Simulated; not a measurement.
# Molecular dynamics of AlH$_{4}$O$_{3}$F (part 1 of 5)

- system: AlH$_{4}$O$_{3}$F
- method: RHF/def2-SVP

It belongs to a series of runs on one base structure; here: dynamics from the highest image of the converged band.

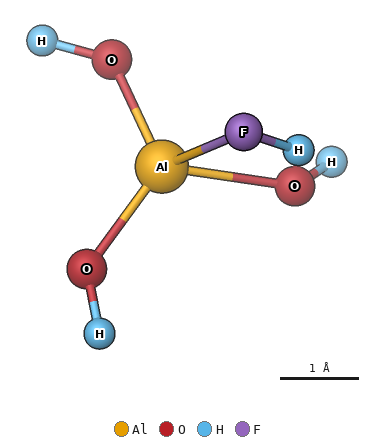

*The structure as given in the input (ball-and-stick view, seen at a tilt). Sticks mark near contacts.*

**Input file**
```yaml
crystal:
  periodic: [false, false, false]
  atoms:
    - { symbol: Al, position_ang: [-0.071189, 0.003383, 0.094127] }
    - { symbol: O, position_ang: [-0.372518, 0.040346, 1.869825] }
    - { symbol: H, position_ang: [0.073209, -0.421739, 2.560931] }
    - { symbol: O, position_ang: [1.503738, -0.464236, -0.281968] }
    - { symbol: H, position_ang: [1.852934, -0.753734, -1.10535] }
    - { symbol: O, position_ang: [-1.341875, -0.334279, -0.954221] }
    - { symbol: H, position_ang: [-2.262109, -0.149245, -0.932485] }
    - { symbol: F, position_ang: [-0.120975, 1.836232, 0.634326] }
    - { symbol: H, position_ang: [-0.232014, 1.30317, 1.539213] }
basis:
  gaussian: { orbitals: def2-SVP }
hamiltonian:
  xc: hf
md:
  timestep: 0.5
  n_steps: 200
  ensemble: nve
  temperature: 300.0
  initial_velocities: maxwell_boltzmann
  seed: 5647
```

Hardware: 1 thread of Arm Neoverse V1, 24 GiB of memory available, shared host.

Launched with:
```bash
dft run input.yaml --threads 1 --pin off --max-ram 2048MiB --backend cpu --events-out ev --progress --plain --runs-dir out
```

**What the program printed**
```
Engine: dft, aarch64-unknown-linux-gnu
Functional definition: HF
  exchange = exact_x
  correlation = 0
939 factors; integrals over basis functions are off by at most 3.2e-4 eV
mean field evaluation 1: about -15454.0004 eV, gradient 5.6e1 eV
mean field evaluation 2: about -15454.0446 eV, gradient 5.6e1 eV
mean field evaluation 4: about -15459.4164 eV, gradient 2.6e0 eV
mean field evaluation 8: about -15459.4497 eV, gradient 1.4e-4 eV
mean field -15459.44965670 eV, -568.1242960924 hartree, gradient 2.3e-5 eV, S^2 0.000000; 0 other end points of the search recorded, 0 dependent functions left out
the calculation of the forces begins
reference -15459.44965670 eV, -568.1242960924 hartree; 25, 25 occupied and 69, 69 virtual orbitals, 939 factors
md step     0: t =     0.00 fs  T =   300.0 K  F+E_penalty+E_count = -15459.44965670 eV  E_kin = 0.271446 eV  conserved = -15459.17821070 eV  (34 SCF iters)
these checks for a lower state are left out or cut short: starts, cluster_reference, orbital_swaps, neighbouring_geometries, increment
939 factors; integrals over basis functions are off by at most 3.2e-4 eV
mean field evaluation 16: about -15459.4414 eV, gradient 4.2e-3 eV
mean field -15459.44140930 eV, -568.1239930062 hartree, gradient 4.5e-5 eV, S^2 0.000000; 0 other end points of the search recorded, 0 dependent functions left out
the calculation of the forces begins
reference -15459.44140930 eV, -568.1239930062 hartree; 25, 25 occupied and 69, 69 virtual orbitals, 939 factors
md step     1: t =     0.50 fs  T =   291.2 K  F+E_penalty+E_count = -15459.44140930 eV  E_kin = 0.263504 eV  conserved = -15459.17790524 eV  (33 SCF iters)
[... from here on the SCF iterations and repeated set-up lines of each step are left out, up to the last step ...]
md step     2: t =     1.00 fs  T =   269.7 K  F+E_penalty+E_count = -15459.42120726 eV  E_kin = 0.243999 eV  conserved = -15459.17720820 eV  (33 SCF iters)
md step     3: t =     1.50 fs  T =   246.4 K  F+E_penalty+E_count = -15459.39951115 eV  E_kin = 0.222951 eV  conserved = -15459.17655979 eV  (33 SCF iters)
md step     4: t =     2.00 fs  T =   231.6 K  F+E_penalty+E_count = -15459.38599139 eV  E_kin = 0.209574 eV  conserved = -15459.17641774 eV  (33 SCF iters)
md step     5: t =     2.50 fs  T =   227.6 K  F+E_penalty+E_count = -15459.38279585 eV  E_kin = 0.205958 eV  conserved = -15459.17683824 eV  (33 SCF iters)
md step     6: t =     3.00 fs  T =   228.0 K  F+E_penalty+E_count = -15459.38371189 eV  E_kin = 0.206286 eV  conserved = -15459.17742636 eV  (32 SCF iters)
md step     7: t =     3.50 fs  T =   223.5 K  F+E_penalty+E_count = -15459.37991845 eV  E_kin = 0.202198 eV  conserved = -15459.17772034 eV  (32 SCF iters)
md step     8: t =     4.00 fs  T =   209.2 K  F+E_penalty+E_count = -15459.36688689 eV  E_kin = 0.189333 eV  conserved = -15459.17755372 eV  (33 SCF iters)
md step     9: t =     4.50 fs  T =   187.9 K  F+E_penalty+E_count = -15459.34707997 eV  E_kin = 0.169999 eV  conserved = -15459.17708078 eV  (33 SCF iters)
md step    10: t =     5.00 fs  T =   167.1 K  F+E_penalty+E_count = -15459.32777236 eV  E_kin = 0.151182 eV  conserved = -15459.17659013 eV  (33 SCF iters)
md step    11: t =     5.50 fs  T =   155.1 K  F+E_penalty+E_count = -15459.31663171 eV  E_kin = 0.140305 eV  conserved = -15459.17632649 eV  (33 SCF iters)
md step    12: t =     6.00 fs  T =   156.3 K  F+E_penalty+E_count = -15459.31781595 eV  E_kin = 0.141406 eV  conserved = -15459.17640968 eV  (33 SCF iters)
md step    13: t =     6.50 fs  T =   169.3 K  F+E_penalty+E_count = -15459.33003012 eV  E_kin = 0.153218 eV  conserved = -15459.17681234 eV  (33 SCF iters)
md step    14: t =     7.00 fs  T =   187.5 K  F+E_penalty+E_count = -15459.34698259 eV  E_kin = 0.169619 eV  conserved = -15459.17736394 eV  (33 SCF iters)
md step    15: t =     7.50 fs  T =   201.6 K  F+E_penalty+E_count = -15459.36015983 eV  E_kin = 0.182374 eV  conserved = -15459.17778551 eV  (33 SCF iters)
md step    16: t =     8.00 fs  T =   205.0 K  F+E_penalty+E_count = -15459.36324284 eV  E_kin = 0.185444 eV  conserved = -15459.17779868 eV  (32 SCF iters)
md step    17: t =     8.50 fs  T =   197.8 K  F+E_penalty+E_count = -15459.35632621 eV  E_kin = 0.179004 eV  conserved = -15459.17732187 eV  (32 SCF iters)
md step    18: t =     9.00 fs  T =   188.2 K  F+E_penalty+E_count = -15459.34695244 eV  E_kin = 0.170325 eV  conserved = -15459.17662737 eV  (33 SCF iters)
md step    19: t =     9.50 fs  T =   187.5 K  F+E_penalty+E_count = -15459.34584601 eV  E_kin = 0.169625 eV  conserved = -15459.17622120 eV  (33 SCF iters)
md step    20: t =    10.00 fs  T =   202.2 K  F+E_penalty+E_count = -15459.35938356 eV  E_kin = 0.182960 eV  conserved = -15459.17642322 eV  (55 SCF iters)
md step    21: t =    10.50 fs  T =   229.7 K  F+E_penalty+E_count = -15459.38492336 eV  E_kin = 0.207862 eV  conserved = -15459.17706179 eV  (33 SCF iters)
md step    22: t =    11.00 fs  T =   260.4 K  F+E_penalty+E_count = -15459.41330730 eV  E_kin = 0.235657 eV  conserved = -15459.17765042 eV  (33 SCF iters)
md step    23: t =    11.50 fs  T =   285.4 K  F+E_penalty+E_count = -15459.43605515 eV  E_kin = 0.258239 eV  conserved = -15459.17781617 eV  (31 SCF iters)
md step    24: t =    12.00 fs  T =   302.3 K  F+E_penalty+E_count = -15459.45105671 eV  E_kin = 0.273534 eV  conserved = -15459.17752285 eV  (31 SCF iters)
md step    25: t =    12.50 fs  T =   316.4 K  F+E_penalty+E_count = -15459.46325889 eV  E_kin = 0.286262 eV  conserved = -15459.17699718 eV  (33 SCF iters)
md step    26: t =    13.00 fs  T =   336.7 K  F+E_penalty+E_count = -15459.48120007 eV  E_kin = 0.304645 eV  conserved = -15459.17655505 eV  (33 SCF iters)
md step    27: t =    13.50 fs  T =   370.9 K  F+E_penalty+E_count = -15459.51202191 eV  E_kin = 0.335558 eV  conserved = -15459.17646407 eV  (33 SCF iters)
md step    28: t =    14.00 fs  T =   420.4 K  F+E_penalty+E_count = -15459.55725101 eV  E_kin = 0.380408 eV  conserved = -15459.17684307 eV  (32 SCF iters)
md step    29: t =    14.50 fs  T =   479.0 K  F+E_penalty+E_count = -15459.61102568 eV  E_kin = 0.433437 eV  conserved = -15459.17758862 eV  (33 SCF iters)
md step    30: t =    15.00 fs  T =   534.3 K  F+E_penalty+E_count = -15459.66184935 eV  E_kin = 0.483473 eV  conserved = -15459.17837645 eV  (33 SCF iters)
md step    31: t =    15.50 fs  T =   573.5 K  F+E_penalty+E_count = -15459.69771181 eV  E_kin = 0.518925 eV  conserved = -15459.17878711 eV  (33 SCF iters)
md step    32: t =    16.00 fs  T =   590.2 K  F+E_penalty+E_count = -15459.71252933 eV  E_kin = 0.533989 eV  conserved = -15459.17854019 eV  (34 SCF iters)
md step    33: t =    16.50 fs  T =   588.6 K  F+E_penalty+E_count = -15459.71030050 eV  E_kin = 0.532580 eV  conserved = -15459.17772059 eV  (34 SCF iters)
md step    34: t =    17.00 fs  T =   582.3 K  F+E_penalty+E_count = -15459.70365718 eV  E_kin = 0.526859 eV  conserved = -15459.17679792 eV  (33 SCF iters)
md step    35: t =    17.50 fs  T =   586.3 K  F+E_penalty+E_count = -15459.70676283 eV  E_kin = 0.530458 eV  conserved = -15459.17630484 eV  (34 SCF iters)
md step    36: t =    18.00 fs  T =   608.9 K  F+E_penalty+E_count = -15459.72735604 eV  E_kin = 0.550937 eV  conserved = -15459.17641881 eV  (34 SCF iters)
md step    37: t =    18.50 fs  T =   648.9 K  F+E_penalty+E_count = -15459.76397967 eV  E_kin = 0.587092 eV  conserved = -15459.17688718 eV  (34 SCF iters)
md step    38: t =    19.00 fs  T =   698.7 K  F+E_penalty+E_count = -15459.80956325 eV  E_kin = 0.632226 eV  conserved = -15459.17733739 eV  (34 SCF iters)
md step    39: t =    19.50 fs  T =   750.9 K  F+E_penalty+E_count = -15459.85701891 eV  E_kin = 0.679446 eV  conserved = -15459.17757335 eV  (34 SCF iters)
md step    40: t =    20.00 fs  T =   801.1 K  F+E_penalty+E_count = -15459.90245910 eV  E_kin = 0.724860 eV  conserved = -15459.17759910 eV  (33 SCF iters)
md step    41: t =    20.50 fs  T =   848.7 K  F+E_penalty+E_count = -15459.94539966 eV  E_kin = 0.767917 eV  conserved = -15459.17748263 eV  (34 SCF iters)
md step    42: t =    21.00 fs  T =   895.7 K  F+E_penalty+E_count = -15459.98775917 eV  E_kin = 0.810488 eV  conserved = -15459.17727157 eV  (34 SCF iters)
md step    43: t =    21.50 fs  T =   945.9 K  F+E_penalty+E_count = -15460.03289509 eV  E_kin = 0.855850 eV  conserved = -15459.17704469 eV  (33 SCF iters)
md step    44: t =    22.00 fs  T =  1002.5 K  F+E_penalty+E_count = -15460.08409897 eV  E_kin = 0.907105 eV  conserved = -15459.17699417 eV  (33 SCF iters)
md step    45: t =    22.50 fs  T =  1065.8 K  F+E_penalty+E_count = -15460.14164890 eV  E_kin = 0.964313 eV  conserved = -15459.17733566 eV  (34 SCF iters)
md step    46: t =    23.00 fs  T =  1129.4 K  F+E_penalty+E_count = -15460.19991186 eV  E_kin = 1.021881 eV  conserved = -15459.17803099 eV  (34 SCF iters)
md step    47: t =    23.50 fs  T =  1182.1 K  F+E_penalty+E_count = -15460.24830104 eV  E_kin = 1.069633 eV  conserved = -15459.17866828 eV  (34 SCF iters)
md step    48: t =    24.00 fs  T =  1214.2 K  F+E_penalty+E_count = -15460.27743966 eV  E_kin = 1.098661 eV  conserved = -15459.17877881 eV  (34 SCF iters)
md step    49: t =    24.50 fs  T =  1224.1 K  F+E_penalty+E_count = -15460.28589784 eV  E_kin = 1.107601 eV  conserved = -15459.17829643 eV  (33 SCF iters)
md step    50: t =    25.00 fs  T =  1219.5 K  F+E_penalty+E_count = -15460.28106649 eV  E_kin = 1.103448 eV  conserved = -15459.17761799 eV  (33 SCF iters)
md step    51: t =    25.50 fs  T =  1211.5 K  F+E_penalty+E_count = -15460.27335062 eV  E_kin = 1.096149 eV  conserved = -15459.17720206 eV  (32 SCF iters)
md step    52: t =    26.00 fs  T =  1207.1 K  F+E_penalty+E_count = -15460.26936686 eV  E_kin = 1.092183 eV  conserved = -15459.17718388 eV  (33 SCF iters)
md step    53: t =    26.50 fs  T =  1207.2 K  F+E_penalty+E_count = -15460.26970567 eV  E_kin = 1.092316 eV  conserved = -15459.17738969 eV  (33 SCF iters)
md step    54: t =    27.00 fs  T =  1208.8 K  F+E_penalty+E_count = -15460.27130430 eV  E_kin = 1.093704 eV  conserved = -15459.17760013 eV  (55 SCF iters)
md step    55: t =    27.50 fs  T =  1208.0 K  F+E_penalty+E_count = -15460.27076129 eV  E_kin = 1.093038 eV  conserved = -15459.17772294 eV  (33 SCF iters)
md step    56: t =    28.00 fs  T =  1202.7 K  F+E_penalty+E_count = -15460.26595464 eV  E_kin = 1.088186 eV  conserved = -15459.17776874 eV  (32 SCF iters)
md step    57: t =    28.50 fs  T =  1191.8 K  F+E_penalty+E_count = -15460.25612977 eV  E_kin = 1.078391 eV  conserved = -15459.17773827 eV  (33 SCF iters)
md step    58: t =    29.00 fs  T =  1176.4 K  F+E_penalty+E_count = -15460.24198366 eV  E_kin = 1.064411 eV  conserved = -15459.17757293 eV  (32 SCF iters)
md step    59: t =    29.50 fs  T =  1159.5 K  F+E_penalty+E_count = -15460.22639301 eV  E_kin = 1.049139 eV  conserved = -15459.17725389 eV  (33 SCF iters)
md step    60: t =    30.00 fs  T =  1146.5 K  F+E_penalty+E_count = -15460.21435322 eV  E_kin = 1.037385 eV  conserved = -15459.17696809 eV  (33 SCF iters)
md step    61: t =    30.50 fs  T =  1141.6 K  F+E_penalty+E_count = -15460.20999007 eV  E_kin = 1.032930 eV  conserved = -15459.17706045 eV  (33 SCF iters)
md step    62: t =    31.00 fs  T =  1142.8 K  F+E_penalty+E_count = -15460.21169208 eV  E_kin = 1.034049 eV  conserved = -15459.17764313 eV  (33 SCF iters)
md step    63: t =    31.50 fs  T =  1141.2 K  F+E_penalty+E_count = -15460.21087461 eV  E_kin = 1.032560 eV  conserved = -15459.17831472 eV  (33 SCF iters)
md step    64: t =    32.00 fs  T =  1126.6 K  F+E_penalty+E_count = -15460.19792248 eV  E_kin = 1.019413 eV  conserved = -15459.17850914 eV  (32 SCF iters)
md step    65: t =    32.50 fs  T =  1096.5 K  F+E_penalty+E_count = -15460.17025727 eV  E_kin = 0.992148 eV  conserved = -15459.17810908 eV  (33 SCF iters)
md step    66: t =    33.00 fs  T =  1057.1 K  F+E_penalty+E_count = -15460.13401123 eV  E_kin = 0.956482 eV  conserved = -15459.17752942 eV  (32 SCF iters)
md step    67: t =    33.50 fs  T =  1017.7 K  F+E_penalty+E_count = -15460.09808245 eV  E_kin = 0.920859 eV  conserved = -15459.17722309 eV  (33 SCF iters)
md step    68: t =    34.00 fs  T =   983.8 K  F+E_penalty+E_count = -15460.06746129 eV  E_kin = 0.890196 eV  conserved = -15459.17726575 eV  (33 SCF iters)
md step    69: t =    34.50 fs  T =   955.4 K  F+E_penalty+E_count = -15460.04185522 eV  E_kin = 0.864428 eV  conserved = -15459.17742709 eV  (32 SCF iters)
md step    70: t =    35.00 fs  T =   929.9 K  F+E_penalty+E_count = -15460.01888081 eV  E_kin = 0.841390 eV  conserved = -15459.17749057 eV  (32 SCF iters)
md step    71: t =    35.50 fs  T =   906.1 K  F+E_penalty+E_count = -15459.99732043 eV  E_kin = 0.819891 eV  conserved = -15459.17742936 eV  (33 SCF iters)
md step    72: t =    36.00 fs  T =   884.6 K  F+E_penalty+E_count = -15459.97775033 eV  E_kin = 0.800410 eV  conserved = -15459.17734000 eV  (33 SCF iters)
md step    73: t =    36.50 fs  T =   866.5 K  F+E_penalty+E_count = -15459.96132102 eV  E_kin = 0.784037 eV  conserved = -15459.17728443 eV  (33 SCF iters)
md step    74: t =    37.00 fs  T =   852.9 K  F+E_penalty+E_count = -15459.94893369 eV  E_kin = 0.771725 eV  conserved = -15459.17720866 eV  (33 SCF iters)
md step    75: t =    37.50 fs  T =   845.4 K  F+E_penalty+E_count = -15459.94198071 eV  E_kin = 0.764960 eV  conserved = -15459.17702027 eV  (33 SCF iters)
md step    76: t =    38.00 fs  T =   847.4 K  F+E_penalty+E_count = -15459.94350314 eV  E_kin = 0.766735 eV  conserved = -15459.17676840 eV  (33 SCF iters)
md step    77: t =    38.50 fs  T =   862.7 K  F+E_penalty+E_count = -15459.95725720 eV  E_kin = 0.780557 eV  conserved = -15459.17669976 eV  (33 SCF iters)
md step    78: t =    39.00 fs  T =   892.0 K  F+E_penalty+E_count = -15459.98411896 eV  E_kin = 0.807115 eV  conserved = -15459.17700405 eV  (36 SCF iters)
md step    79: t =    39.50 fs  T =   930.6 K  F+E_penalty+E_count = -15460.01950472 eV  E_kin = 0.841995 eV  conserved = -15459.17750965 eV  (37 SCF iters)
md step    80: t =    40.00 fs  T =   970.4 K  F+E_penalty+E_count = -15460.05586986 eV  E_kin = 0.878044 eV  conserved = -15459.17782614 eV  (37 SCF iters)
md step    81: t =    40.50 fs  T =  1006.2 K  F+E_penalty+E_count = -15460.08819744 eV  E_kin = 0.910385 eV  conserved = -15459.17781204 eV  (37 SCF iters)
md step    82: t =    41.00 fs  T =  1037.1 K  F+E_penalty+E_count = -15460.11608608 eV  E_kin = 0.938385 eV  conserved = -15459.17770129 eV  (36 SCF iters)
md step    83: t =    41.50 fs  T =  1064.2 K  F+E_penalty+E_count = -15460.14062651 eV  E_kin = 0.962876 eV  conserved = -15459.17775039 eV  (37 SCF iters)
md step    84: t =    42.00 fs  T =  1086.3 K  F+E_penalty+E_count = -15460.16081594 eV  E_kin = 0.982870 eV  conserved = -15459.17794576 eV  (36 SCF iters)
md step    85: t =    42.50 fs  T =  1100.3 K  F+E_penalty+E_count = -15460.17365926 eV  E_kin = 0.995562 eV  conserved = -15459.17809758 eV  (36 SCF iters)
md step    86: t =    43.00 fs  T =  1103.8 K  F+E_penalty+E_count = -15460.17683017 eV  E_kin = 0.998742 eV  conserved = -15459.17808850 eV  (36 SCF iters)
md step    87: t =    43.50 fs  T =  1096.8 K  F+E_penalty+E_count = -15460.17040498 eV  E_kin = 0.992438 eV  conserved = -15459.17796734 eV  (36 SCF iters)
md step    88: t =    44.00 fs  T =  1081.3 K  F+E_penalty+E_count = -15460.15621767 eV  E_kin = 0.978360 eV  conserved = -15459.17785777 eV  (37 SCF iters)
md step    89: t =    44.50 fs  T =  1059.1 K  F+E_penalty+E_count = -15460.13612794 eV  E_kin = 0.958322 eV  conserved = -15459.17780572 eV  (37 SCF iters)
md step    90: t =    45.00 fs  T =  1031.8 K  F+E_penalty+E_count = -15460.11132895 eV  E_kin = 0.933596 eV  conserved = -15459.17773259 eV  (36 SCF iters)
md step    91: t =    45.50 fs  T =  1001.2 K  F+E_penalty+E_count = -15460.08341349 eV  E_kin = 0.905877 eV  conserved = -15459.17753667 eV  (37 SCF iters)
md step    92: t =    46.00 fs  T =   970.7 K  F+E_penalty+E_count = -15460.05563180 eV  E_kin = 0.878346 eV  conserved = -15459.17728628 eV  (37 SCF iters)
md step    93: t =    46.50 fs  T =   944.3 K  F+E_penalty+E_count = -15460.03170288 eV  E_kin = 0.854467 eV  conserved = -15459.17723636 eV  (36 SCF iters)
md step    94: t =    47.00 fs  T =   922.5 K  F+E_penalty+E_count = -15460.01222062 eV  E_kin = 0.834714 eV  conserved = -15459.17750660 eV  (37 SCF iters)
md step    95: t =    47.50 fs  T =   901.2 K  F+E_penalty+E_count = -15459.99320280 eV  E_kin = 0.815394 eV  conserved = -15459.17780865 eV  (37 SCF iters)
md step    96: t =    48.00 fs  T =   876.0 K  F+E_penalty+E_count = -15459.97032501 eV  E_kin = 0.792588 eV  conserved = -15459.17773720 eV  (37 SCF iters)
md step    97: t =    48.50 fs  T =   848.1 K  F+E_penalty+E_count = -15459.94465947 eV  E_kin = 0.767360 eV  conserved = -15459.17729908 eV  (37 SCF iters)
md step    98: t =    49.00 fs  T =   824.0 K  F+E_penalty+E_count = -15459.92252614 eV  E_kin = 0.745598 eV  conserved = -15459.17692765 eV  (37 SCF iters)
md step    99: t =    49.50 fs  T =   809.3 K  F+E_penalty+E_count = -15459.90928818 eV  E_kin = 0.732313 eV  conserved = -15459.17697533 eV  (36 SCF iters)
md step   100: t =    50.00 fs  T =   803.4 K  F+E_penalty+E_count = -15459.90431060 eV  E_kin = 0.726971 eV  conserved = -15459.17733923 eV  (37 SCF iters)
md step   101: t =    50.50 fs  T =   800.8 K  F+E_penalty+E_count = -15459.90220556 eV  E_kin = 0.724538 eV  conserved = -15459.17766717 eV  (36 SCF iters)
md step   102: t =    51.00 fs  T =   795.9 K  F+E_penalty+E_count = -15459.89787816 eV  E_kin = 0.720143 eV  conserved = -15459.17773541 eV  (37 SCF iters)
md step   103: t =    51.50 fs  T =   787.3 K  F+E_penalty+E_count = -15459.88994277 eV  E_kin = 0.712349 eV  conserved = -15459.17759405 eV  (37 SCF iters)
md step   104: t =    52.00 fs  T =   776.7 K  F+E_penalty+E_count = -15459.88018670 eV  E_kin = 0.702756 eV  conserved = -15459.17743111 eV  (37 SCF iters)
md step   105: t =    52.50 fs  T =   766.4 K  F+E_penalty+E_count = -15459.87086284 eV  E_kin = 0.693483 eV  conserved = -15459.17737977 eV  (37 SCF iters)
md step   106: t =    53.00 fs  T =   757.3 K  F+E_penalty+E_count = -15459.86263740 eV  E_kin = 0.685193 eV  conserved = -15459.17744453 eV  (37 SCF iters)
md step   107: t =    53.50 fs  T =   748.0 K  F+E_penalty+E_count = -15459.85438991 eV  E_kin = 0.676825 eV  conserved = -15459.17756479 eV  (36 SCF iters)
md step   108: t =    54.00 fs  T =   736.4 K  F+E_penalty+E_count = -15459.84405740 eV  E_kin = 0.666350 eV  conserved = -15459.17770770 eV  (37 SCF iters)
md step   109: t =    54.50 fs  T =   719.9 K  F+E_penalty+E_count = -15459.82926442 eV  E_kin = 0.651412 eV  conserved = -15459.17785229 eV  (37 SCF iters)
md step   110: t =    55.00 fs  T =   696.3 K  F+E_penalty+E_count = -15459.80791494 eV  E_kin = 0.630028 eV  conserved = -15459.17788740 eV  (37 SCF iters)
md step   111: t =    55.50 fs  T =   665.6 K  F+E_penalty+E_count = -15459.77993765 eV  E_kin = 0.602287 eV  conserved = -15459.17765066 eV  (37 SCF iters)
md step   112: t =    56.00 fs  T =   632.5 K  F+E_penalty+E_count = -15459.74943175 eV  E_kin = 0.572269 eV  conserved = -15459.17716239 eV  (37 SCF iters)
md step   113: t =    56.50 fs  T =   604.9 K  F+E_penalty+E_count = -15459.72406210 eV  E_kin = 0.547348 eV  conserved = -15459.17671438 eV  (37 SCF iters)
md step   114: t =    57.00 fs  T =   590.3 K  F+E_penalty+E_count = -15459.71069391 eV  E_kin = 0.534085 eV  conserved = -15459.17660853 eV  (37 SCF iters)
```

Time and hardware: the run behind this (9 atoms in its input) took 5.6 min of wall time on one thread of Arm Neoverse V1. The machine was shared, so the time is rough. The program was a development build.
